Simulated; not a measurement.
**Simulated STM of Mo(110)-(2x2)-Cu, hollow site**

Aim: Tersoff-Hamann images and vacuum spectra of Mo(110)-(2x2)-Cu, hollow site.

Main program and level: unnamed code; plane-wave DFT, PBE, built-in PAW, in the first sound run; inputs show where later runs differ.

## (1) The structure

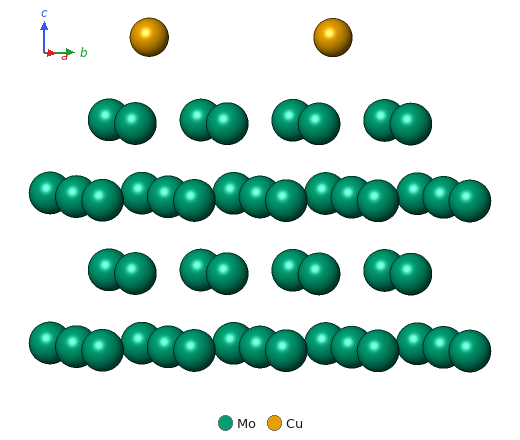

Start, viewed from the side, with the c axis up; molybdenum teal, copper orange. 1×2×1 cells are drawn. Some periodic images of atoms are drawn too.

The cell holds 17 atoms: 16 Mo and 1 Cu. Its edges and angles: a = 5.456 Å, b = 5.456 Å, c = 26.175 Å, α = 90.0°, β = 90.0°, γ = 70.5°. Vacuum lies along c.

## (2) Relaxing the slab

The structure is relaxed first, because levels and dipoles at a surface follow the positions of the outer atoms.

input.yaml reads:

```yaml
crystal:
  lattice:
    - [5.4559600438, 0.0, 0.0]
    - [1.8186533479, 5.1439284598, 0.0]
    - [0.0, 0.0, 26.1746883198]
  atoms:
    - { symbol: Mo, position: [0.0, 0.0, 0.3247412117] }
    - { symbol: Mo, position: [0.0, 0.5, 0.3247412117] }
    - { symbol: Mo, position: [0.5, 0.0, 0.3247412117] }
    - { symbol: Mo, position: [0.5, 0.5, 0.3247412117] }
    - { symbol: Mo, position: [0.25, 0.25, 0.40983817] }
    - { symbol: Mo, position: [0.25, 0.75, 0.40983817] }
    - { symbol: Mo, position: [0.75, 0.25, 0.40983817] }
    - { symbol: Mo, position: [0.75, 0.75, 0.40983817] }
    - { symbol: Mo, position: [0.0, 0.0, 0.4949351283] }
    - { symbol: Mo, position: [0.0, 0.5, 0.4949351283] }
    - { symbol: Mo, position: [0.5, 0.0, 0.4949351283] }
    - { symbol: Mo, position: [0.5, 0.5, 0.4949351283] }
    - { symbol: Mo, position: [0.25, 0.25, 0.5800320866] }
    - { symbol: Mo, position: [0.25, 0.75, 0.5800320866] }
    - { symbol: Mo, position: [0.75, 0.25, 0.5800320866] }
    - { symbol: Mo, position: [0.75, 0.75, 0.5800320866] }
    - { symbol: Cu, position: [0.42, 0.42, 0.6752587883] }
kpoints:
  mp_grid: { grid: [6, 6, 1] }
hamiltonian:
  xc: pbe
scf:
  occupations: { method: fermi_dirac, width: 0.1 }
  convergence: { dr2_threshold: 1.0e-08 }
efield:
  axis: 3
  dipole_correction: true
  ramp_position: 0.97
  ramp_width: 0.06
relax:
  f_tol: 0.015
  max_steps: 90
  constraints: [{ sites: [0, 1, 2, 3, 4, 5, 6, 7] }]
output:
  write_potential: true
  write_density: true
  volumetric_format: npy
```

The run is started by

```sh
> dft run input.yaml --threads 4 --pin off --max-ram 12288MiB --backend cpu --events-out ev --progress --plain --runs-dir out
```

Numbers of over 12 decimals in the logs are rounded to 6 here.

What it wrote:

```text
Engine: dft, aarch64-unknown-linux-gnu
Pseudopotentials: kind: paw
Pseudopotential: Mo, paw, valence charge 14, recommended cutoff 420 eV (normal), Mo.paw
Pseudopotential: Cu, paw, valence charge 19, recommended cutoff 420 eV (normal), Cu.paw
Functional definition: PBE
  parameter kappa = 0.804
  parameter beta = 0.066725
  exchange = pbe_x(kappa = kappa, mu = beta*pi^2/3)
  correlation = pbe_c(beta = beta)
Crystal: 17 atoms, lattice volume = 734.594 Å³
Basis set: ecut = 420 eV, 14319 PW (Γ), exchange–correlation on 80×80×360 points (8 copies of the dense FFT grid, shifted against one another)
Bands: 146, of which v1, the nominal top of the filled ones, is band 122 counted from 1 (121 counted from 0)
Symmetry: 2 space group operations
Space group: Cm (ITA 8), of the structure as read, at distance tolerance 9.0e-5 Å
k-points: 13 of 36 (time reversal used)
Non-local potential: Mo, projectors of the file, l = 0: 3, l = 1: 2, l = 2: 2, l = 3: 1
Non-local potential: Cu, projectors of the file, l = 0: 3, l = 1: 2, l = 2: 3, l = 3: 1
PAW form: soft (Blöchl's): semilocal exchange-correlation on the pseudo side does not see the compensation charge
PAW one-centre angular grid: Mo, 590 points (default); XC on 64 Gauss nodes
PAW one-centre angular grid: Cu, 590 points (default); XC on 64 Gauss nodes
Initial density: superposition of atomic densities (neutral atoms: chi_scale 0, normalization atom), corrected by the library's trained network
Initial wavefunctions: pseudopotential atomic-orbital guess
Functional: x = pbe(κ = 0.804, μ = 0.219515), c = pbe(β = 0.066725)
SCF iter   1: F=—  HF=-85911.028010 eV  |F-HF|=—  |Δ(HF+E_count)|=         —  Δρ=4.84e-3  dr2=3.55e0  ethr=1.77e-3  p=0.246 e·Å  D=6.05e-2 V/Å  ΔV_dip=-1.58 eV  dr2_dipole=2.32e0  V_vac-E_F(+/−)=3.31/4.90 eV  ⟨swp⟩=8.9  Hψ=9322  notcnv=0
efield: sawtooth ramp at fractional position 0.9700 (set: `efield.ramp_position`, or a place that a band, a saddle search or an elastic batch's reference lends), width 0.0600; the density the first Hamiltonian is built on has a dipole p = 0.246 e·Å; the dipole correction subtracts the counter field D = 6.05e-2 V/Å, which shifts the + side's vacuum level by -1.58 eV against the − side's; the planar-averaged density in the ramp window peaks in size at 3.2e-5 e/Å³
preconditioner: auto → LDOS  [metal: Δε(μ)=0.017 eV  Ē_g=3.748 eV  σ=0.100 eV  W_gap=0.04  n_scr=126 (ndim 8)  ℏωp=14.2 eV  f_vac=0.561  D(μ)=14.00/eV (n_scr^D=80)  β→1.0]
SCF iter   2: F=—  HF=-85910.940080 eV  |F-HF|=—  |Δ(HF+E_count)|=   8.79e-2  Δρ=2.44e-3  dr2=6.06e-2  ethr=1.46e-3  p=0.123 e·Å  D=3.03e-2 V/Å  ΔV_dip=-0.79 eV  dr2_dipole=1.50e-3  V_vac-E_F(+/−)=3.86/4.65 eV  ⟨swp⟩=2.1  Hψ=2319  notcnv=0
SCF iter   3: F=—  HF=-85910.943622 eV  |F-HF|=—  |Δ(HF+E_count)|=   3.54e-3  Δρ=2.99e-3  dr2=5.38e-2  ethr=2.50e-5  p=0.139 e·Å  D=3.43e-2 V/Å  ΔV_dip=-0.90 eV  dr2_dipole=1.73e-5  V_vac-E_F(+/−)=3.76/4.66 eV  ⟨swp⟩=3.0  Hψ=4027  notcnv=0
SCF iter   4: F=—  HF=-85910.936604 eV  |F-HF|=—  |Δ(HF+E_count)|=   7.02e-3  Δρ=1.83e-3  dr2=1.48e-2  ethr=2.21e-5  p=0.124 e·Å  D=3.05e-2 V/Å  ΔV_dip=-0.80 eV  dr2_dipole=8.85e-5  V_vac-E_F(+/−)=3.85/4.65 eV  ⟨swp⟩=3.0  Hψ=3889  notcnv=0
SCF iter   5: F=—  HF=-85910.933819 eV  |F-HF|=—  |Δ(HF+E_count)|=   2.79e-3  Δρ=3.07e-4  dr2=7.08e-4  ethr=6.10e-6  p=0.125 e·Å  D=3.07e-2 V/Å  ΔV_dip=-0.80 eV  dr2_dipole=2.28e-7  V_vac-E_F(+/−)=3.84/4.64 eV  ⟨swp⟩=2.5  Hψ=3492  notcnv=0
SCF iter   6: F=—  HF=-85910.933685 eV  |F-HF|=—  |Δ(HF+E_count)|=   1.34e-4  Δρ=1.44e-4  dr2=1.11e-4  ethr=2.91e-7  p=0.124 e·Å  D=3.05e-2 V/Å  ΔV_dip=-0.80 eV  dr2_dipole=6.15e-7  V_vac-E_F(+/−)=3.84/4.64 eV  ⟨swp⟩=2.3  Hψ=3252  notcnv=0
SCF iter   7: F=—  HF=-85910.933701 eV  |F-HF|=—  |Δ(HF+E_count)|=   1.60e-5  Δρ=2.47e-5  dr2=5.05e-6  ethr=4.55e-8  p=0.123 e·Å  D=3.04e-2 V/Å  ΔV_dip=-0.79 eV  dr2_dipole=3.16e-7  V_vac-E_F(+/−)=3.84/4.64 eV  ⟨swp⟩=2.2  Hψ=3518  notcnv=0
SCF iter   8: F=—  HF=-85910.933912 eV  |F-HF|=—  |Δ(HF+E_count)|=   2.11e-4  Δρ=5.31e-6  dr2=3.35e-7  ethr=2.08e-9  p=0.123 e·Å  D=3.03e-2 V/Å  ΔV_dip=-0.79 eV  dr2_dipole=7.86e-9  V_vac-E_F(+/−)=3.84/4.64 eV  ⟨swp⟩=3.1  Hψ=3875  notcnv=0
SCF iter   9: F=—  HF=-85910.933913 eV  |F-HF|=—  |Δ(HF+E_count)|=   6.04e-7  Δρ=3.51e-6  dr2=1.26e-7  ethr=1.38e-10  p=0.123 e·Å  D=3.03e-2 V/Å  ΔV_dip=-0.79 eV  dr2_dipole=1.77e-9  V_vac-E_F(+/−)=3.84/4.64 eV  ⟨swp⟩=3.3  Hψ=4268  notcnv=0
SCF iter  10: F=—  HF=-85910.933913 eV  |F-HF|=—  |Δ(HF+E_count)|=   4.96e-8  Δρ=2.59e-6  dr2=4.70e-8  ethr=5.18e-11  p=0.123 e·Å  D=3.03e-2 V/Å  ΔV_dip=-0.79 eV  dr2_dipole=5.08e-10  V_vac-E_F(+/−)=3.84/4.64 eV  ⟨swp⟩=2.2  Hψ=2770  notcnv=0
SCF iter  11: F=-85910.933913 eV  HF=-85910.933913 eV  |F-HF|=3.27e-9  |Δ(HF+E_count)|=   6.66e-9  Δρ=6.13e-7  dr2=2.92e-9  ethr=4.12e-12  p=0.123 e·Å  D=3.03e-2 V/Å  ΔV_dip=-0.79 eV  dr2_dipole=1.87e-11  V_vac-E_F(+/−)=3.84/4.63 eV  ⟨swp⟩=8.2  Hψ=13242  notcnv=0
SCF 1 converged in 11 iterations: F = -85910.933913 eV  dr2 = 2.92e-9
  greatest PAW one-centre occupation: 1.000 electrons in one spin orbital (limit 2), on the Cu atom at site 16 (counted from 0), in its partial waves of l = 0
relax step   1: F+E_penalty+E_count = -85910.93391294 eV  Δ(F+E_penalty+E_count) = +0.000e0 eV  max|allowed force component| = 1.739e0 eV/Å  Δτ_max = 0.0000 Å  (11 SCF iters, accepted)
Initial density: handed on by an earlier stage of this run
Initial wavefunctions: those handed on with the density
iter 1 solved again at ethr=4.01e-4 eV; its pass at ethr=3.10e-3 eV (dr2=9.75e-1 eV) is discarded
SCF iter   1: F=—  HF=-85911.362864 eV  |F-HF|=—  |Δ(HF+E_count)|=         —  Δρ=1.03e-2  dr2=1.05e0  ethr=4.01e-4  p=0.123 e·Å  D=3.03e-2 V/Å  ΔV_dip=-0.79 eV  dr2_dipole=8.48e-3  V_vac-E_F(+/−)=3.85/4.64 eV  ⟨swp⟩=1.3  Hψ=5931  notcnv=0
efield: sawtooth ramp at fractional position 0.9700 (set: `efield.ramp_position`, or a place that a band, a saddle search or an elastic batch's reference lends), width 0.0600; the density the first Hamiltonian is built on has a dipole p = 0.123 e·Å; the dipole correction subtracts the counter field D = 3.03e-2 V/Å, which shifts the + side's vacuum level by -0.79 eV against the − side's; the planar-averaged density in the ramp window peaks in size at 2.9e-6 e/Å³
preconditioner: auto → LDOS  [metal: Δε(μ)=0.037 eV  Ē_g=3.721 eV  σ=0.100 eV  W_gap=0.09  n_scr=126 (ndim 8)  ℏωp=14.2 eV  f_vac=0.563  D(μ)=13.93/eV (n_scr^D=80)  β→1.0]
[...]
SCF iter   1: F=—  HF=-85911.603823 eV  |F-HF|=—  |Δ(HF+E_count)|=         —  Δρ=9.51e-4  dr2=4.14e-3  ethr=2.04e-5  p=0.090 e·Å  D=2.21e-2 V/Å  ΔV_dip=-0.58 eV  dr2_dipole=1.19e-4  V_vac-E_F(+/−)=4.06/4.64 eV  ⟨swp⟩=3.5  Hψ=4376  notcnv=0
efield: sawtooth ramp at fractional position 0.9700 (set: `efield.ramp_position`, or a place that a band, a saddle search or an elastic batch's reference lends), width 0.0600; the density the first Hamiltonian is built on has a dipole p = 0.090 e·Å; the dipole correction subtracts the counter field D = 2.21e-2 V/Å, which shifts the + side's vacuum level by -0.58 eV against the − side's; the planar-averaged density in the ramp window peaks in size at 4.4e-6 e/Å³
preconditioner: auto → LDOS  [metal: Δε(μ)=0.018 eV  Ē_g=3.843 eV  σ=0.100 eV  W_gap=0.04  n_scr=126 (ndim 8)  ℏωp=14.2 eV  f_vac=0.570  D(μ)=14.60/eV (n_scr^D=88)  β→1.0]
SCF iter   2: F=—  HF=-85911.602578 eV  |F-HF|=—  |Δ(HF+E_count)|=   1.25e-3  Δρ=3.90e-4  dr2=1.29e-3  ethr=1.70e-6  p=0.089 e·Å  D=2.20e-2 V/Å  ΔV_dip=-0.58 eV  dr2_dipole=4.56e-5  V_vac-E_F(+/−)=4.06/4.64 eV  ⟨swp⟩=3.0  Hψ=4164  notcnv=0
SCF iter   3: F=—  HF=-85911.602338 eV  |F-HF|=—  |Δ(HF+E_count)|=   2.40e-4  Δρ=2.86e-4  dr2=3.81e-4  ethr=5.31e-7  p=0.090 e·Å  D=2.22e-2 V/Å  ΔV_dip=-0.58 eV  dr2_dipole=1.93e-6  V_vac-E_F(+/−)=4.06/4.64 eV  ⟨swp⟩=3.0  Hψ=3663  notcnv=0
SCF iter   4: F=—  HF=-85911.602284 eV  |F-HF|=—  |Δ(HF+E_count)|=   5.33e-5  Δρ=8.81e-5  dr2=4.51e-5  ethr=1.57e-7  p=0.090 e·Å  D=2.21e-2 V/Å  ΔV_dip=-0.58 eV  dr2_dipole=4.38e-6  V_vac-E_F(+/−)=4.06/4.64 eV  ⟨swp⟩=3.0  Hψ=3684  notcnv=0
SCF iter   5: F=—  HF=-85911.602271 eV  |F-HF|=—  |Δ(HF+E_count)|=   1.34e-5  Δρ=3.08e-5  dr2=6.54e-6  ethr=1.86e-8  p=0.090 e·Å  D=2.21e-2 V/Å  ΔV_dip=-0.58 eV  dr2_dipole=1.03e-6  V_vac-E_F(+/−)=4.06/4.64 eV  ⟨swp⟩=2.8  Hψ=3607  notcnv=0
SCF iter   6: F=—  HF=-85911.602495 eV  |F-HF|=—  |Δ(HF+E_count)|=   2.24e-4  Δρ=2.14e-5  dr2=2.98e-6  ethr=2.69e-9  p=0.090 e·Å  D=2.21e-2 V/Å  ΔV_dip=-0.58 eV  dr2_dipole=1.85e-7  V_vac-E_F(+/−)=4.06/4.64 eV  ⟨swp⟩=2.2  Hψ=3034  notcnv=0
SCF iter   7: F=—  HF=-85911.602495 eV  |F-HF|=—  |Δ(HF+E_count)|=   8.03e-8  Δρ=6.97e-6  dr2=2.82e-7  ethr=1.23e-9  p=0.090 e·Å  D=2.21e-2 V/Å  ΔV_dip=-0.58 eV  dr2_dipole=7.39e-9  V_vac-E_F(+/−)=4.06/4.64 eV  ⟨swp⟩=2.2  Hψ=3077  notcnv=0
SCF iter   8: F=—  HF=-85911.602495 eV  |F-HF|=—  |Δ(HF+E_count)|=   1.88e-8  Δρ=8.41e-7  dr2=1.09e-8  ethr=1.16e-10  p=0.090 e·Å  D=2.21e-2 V/Å  ΔV_dip=-0.58 eV  dr2_dipole=1.74e-9  V_vac-E_F(+/−)=4.06/4.64 eV  ⟨swp⟩=2.8  Hψ=3781  notcnv=0
SCF iter   9: F=—  HF=-85911.602495 eV  |F-HF|=—  |Δ(HF+E_count)|=   1.14e-7  Δρ=1.26e-6  dr2=1.25e-8  ethr=4.12e-12  p=0.090 e·Å  D=2.21e-2 V/Å  ΔV_dip=-0.58 eV  dr2_dipole=2.43e-9  V_vac-E_F(+/−)=4.06/4.64 eV  ⟨swp⟩=10.0  Hψ=12832  notcnv=0
SCF iter  10: F=-85911.602495 eV  HF=-85911.602495 eV  |F-HF|=2.02e-9  |Δ(HF+E_count)|=   3.81e-9  Δρ=3.53e-7  dr2=1.18e-9  ethr=4.12e-12  p=0.090 e·Å  D=2.21e-2 V/Å  ΔV_dip=-0.58 eV  dr2_dipole=1.87e-10  V_vac-E_F(+/−)=4.06/4.64 eV  ⟨swp⟩=7.4  Hψ=11970  notcnv=0
SCF 9 converged in 10 iterations: F = -85911.602495 eV  dr2 = 1.18e-9
relax step   9: F+E_penalty+E_count = -85911.60249518 eV  Δ(F+E_penalty+E_count) = -8.322e-5 eV  max|allowed force component| = 6.014e-3 eV/Å  Δτ_max = 0.0380 Å  (10 SCF iters, accepted)
NSCF: frozen V_eff on 13 k-points
the band table was solved once a step of the walk had ended and its energy, with any forces and stress, was formed, with the checks that follow a solve (7483 applications of the Hamiltonian). They found nothing against the state; the energy, forces and stress were not computed again (output.eigenvalues in the input reference)
SCF converged after 10 iterations
Free energy (F): -85911.602495 eV
Harris-Foulkes:  -85911.602495 eV  (|F-HF|=2.02e-9)
Internal energy: -85911.115476 eV  (E = F + TS)
E sigma→0 (E₀):  -85911.358986 eV
Entropy (-TS):   -0.487019 eV (-28.648 meV/atom)
Fermi energy:    4.737010 eV
Dipole field:    D = 0.022084 V/Å  (p = 0.089653 e·Å, saw-weighted, corrected)
Work function:   Φ+ = 4.0620 eV   Φ− = 4.6401 eV
Levels:          The Fermi level and band energies are counted from a zero that moves with the ramp; work functions are not
--- Per-component energies (eV) ---
  E_band       = -5100.807333
  E_kinetic    = 7334.318607
  E_local      = -350130.958772  (includes V_loc(G=0)·N_el)
  E_nonlocal   = 2685.090079
  E_hartree    = 170764.744590
  E_xc         = -3010.274261
  E_vxc        = -3759.008210  (∫ρ·V_xc dr)
  E_paw        = -52888.176704  (= ΣΔE_a)
  E_vpaw       = -2764.263064  (= ΣTr[D̂ρ^β])
  E_aug_tail   = 0.000979  (compensation charges beyond the density's cutoff)
  E_efield     = 0.000990  (sawtooth field / dipole correction)
  E_vefield    = 4.527861  (∫n·V_field dr)
  E_ewald      = 139334.139016
  E_smearing   = -0.487019  (= −TS)
  E_closure    = -0.000000  (closes the sum)
  Σ components = -85911.602495   (vs F -85911.602495, Δ=0.00e0)
--- Forces (eV/Å), atoms counted from 1 ---
  atom   1  Mo     0.00005497     0.00003887     0.47678926
  atom   2  Mo     0.00000788    -0.00000143     0.53125307
  atom   3  Mo     0.00000128     0.00000791     0.53125307
  atom   4  Mo     0.00005106     0.00003611     0.51271964
  atom   5  Mo     0.03305722     0.02337498    -0.53390353
  atom   6  Mo     0.00570395    -0.00798245    -0.49031908
  atom   7  Mo    -0.00562461     0.00803855    -0.49031908
  atom   8  Mo    -0.03300873    -0.02334070    -0.53374623
  atom   9  Mo     0.00042323     0.00029927    -0.00349550
  atom  10  Mo     0.00013152     0.00098468    -0.00108183
  atom  11  Mo     0.00097220    -0.00020423    -0.00108183
  atom  12  Mo     0.00067083     0.00047435    -0.00601404
  atom  13  Mo    -0.00104169    -0.00073658    -0.00209662
  atom  14  Mo     0.00053509    -0.00416075     0.00256762
  atom  15  Mo    -0.00374443     0.00189140     0.00256762
  atom  16  Mo     0.00219459     0.00155181    -0.00018663
  atom  17  Cu    -0.00038434    -0.00027177     0.00507543
  max |Σ_I F_I| component: 1.86e-5 eV/Å
--- Band table (eV; the first three rows and the last of 13) ---
  k-point 0: bands = [... 118 lower, 5.3974, 5.4832, 5.6475, 5.6809, 5.7041, 5.7269, 5.7553, 5.9035, ... 20 higher]
  k-point 1: bands = [... 118 lower, 5.0935, 5.2509, 5.3135, 5.3713, 5.4158, 5.6796, 5.7533, 5.7760, ... 20 higher]
  k-point 2: bands = [... 118 lower, 4.3394, 4.3669, 4.5611, 4.7970, 5.0372, 5.2521, 5.3076, 5.4858, ... 20 higher]
  k-point 12: bands = [... 118 lower, 3.9777, 4.0063, 4.0388, 4.0424, 4.0831, 4.2104, 4.2665, 4.6410, ... 20 higher]
--- Relaxed structure (9 steps of the walk, 9 accepted, 0 SCFs on fresh bases) ---
  F+E_penalty+E_count = -85911.60249518 eV   max|allowed force component| = 6.014e-3 eV/Å
  atoms:
    - { symbol: Mo, position: [0.0, 0.0, 0.3247412117] }
    - { symbol: Mo, position: [2.7755575615628914e-17, 0.5, 0.3247412117] }
    - { symbol: Mo, position: [0.5, 0.0, 0.3247412117] }
    - { symbol: Mo, position: [0.5, 0.500000, 0.3247412117] }
    - { symbol: Mo, position: [0.25, 0.250000, 0.40983817] }
    - { symbol: Mo, position: [0.250000, 0.750000, 0.40983817] }
    - { symbol: Mo, position: [0.75, 0.250000, 0.40983817] }
    - { symbol: Mo, position: [0.75, 0.750000, 0.40983817] }
    - { symbol: Mo, position: [4.6020958880019565e-6, 4.602095888001897e-6, 0.494277] }
    - { symbol: Mo, position: [1.2899690262885288e-5, 0.499996, 0.495824] }
    - { symbol: Mo, position: [0.499996, 1.2899690262877013e-5, 0.495824] }
    - { symbol: Mo, position: [0.499998, 0.499998, 0.496007] }
    - { symbol: Mo, position: [0.251495, 0.251495, 0.579925] }
    - { symbol: Mo, position: [0.241424, 0.758654, 0.577530] }
    - { symbol: Mo, position: [0.758654, 0.241424, 0.577530] }
    - { symbol: Mo, position: [0.748542, 0.748542, 0.579912] }
    - { symbol: Cu, position: [0.500141, 0.500141, 0.651490] }
```

The job ended after 8.1 min (4 threads of Arm Neoverse V1, shared host; peak memory 2.6 GiB).

The steps of the relaxation:

```
step  energy less that of the first step (eV)  largest force component (eV/Å)
   1                                   0.0000                          1.7391
   2                                  -0.3404                          1.3600
   3                                  -0.5506                          0.5475
   4                                  -0.6241                          0.2302
   5                                  -0.6468                          0.1011
   6                                  -0.6646                          0.0369
   7                                  -0.6671                          0.0574
   8                                  -0.6685                          0.0070
   9                                  -0.6686                          0.0060
```

Forces are held to the 2 operations that the run works with; a distortion that breaks them can't arise in this run.

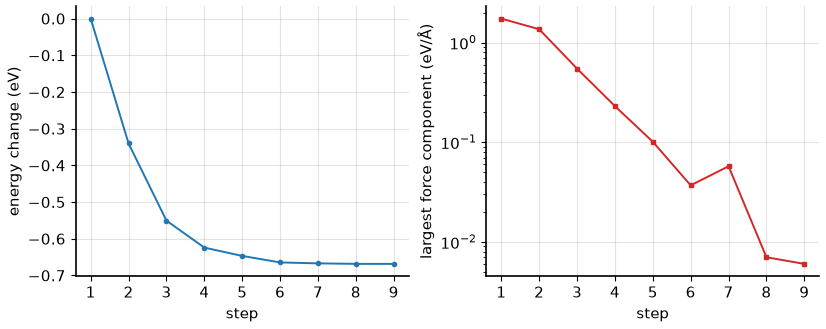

Energy and largest force along the relaxation.

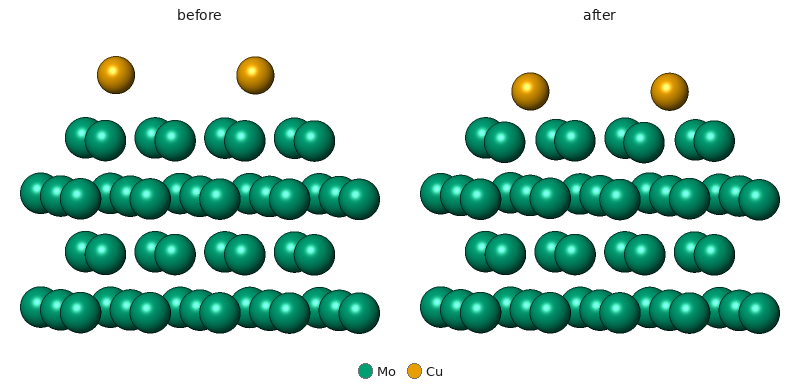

Before and after, at one scale.

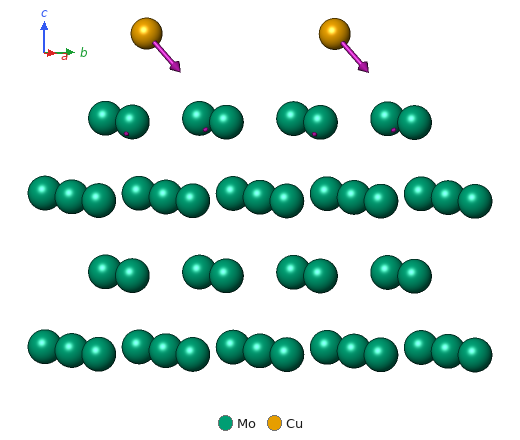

Displacements in the relaxation, exaggerated; the longest in the cell stands for 0.95 Å. 1×2×1 cells are drawn. Some periodic images of atoms are drawn too.

The atoms that moved most (Å):

```
atom      dx      dy      dz  length
Cu17   0.583   0.412  -0.622   0.947
Mo14  -0.031   0.045  -0.065   0.085
Mo15   0.032  -0.044  -0.065   0.085
Mo12   0.000   0.000   0.028   0.028
Mo11   0.000   0.000   0.023   0.023
Mo10   0.000   0.000   0.023   0.023
 Mo9   0.000   0.000  -0.017   0.017
Mo13   0.011   0.008  -0.003   0.014
```

Numbers from this step:

- energy at zero smearing: -85911.3590 eV
- work function, upper face: 4.062 eV
- work function, lower face: 4.640 eV
- dipole along the normal: 0.08965 e·Å
- step between the vacuum levels: -0.5780 eV

The relaxation took 9 steps and lowered the energy by 0.67 eV; the largest force on the free atoms ends at 0.0060 eV/Å.

The work function of the upper face is 4.06 eV.

(Continued in part 2 of 3.)

[Logs are printed without paths, hosts, clocks, repeated set-up lines and the standing remarks that a program may print on its own settings, such as how far it seeks lower states.]

[Hosts, paths, dates, database ids (printed as entryN), source tags and the programs' standing remarks are cut or masked in the printed files.]
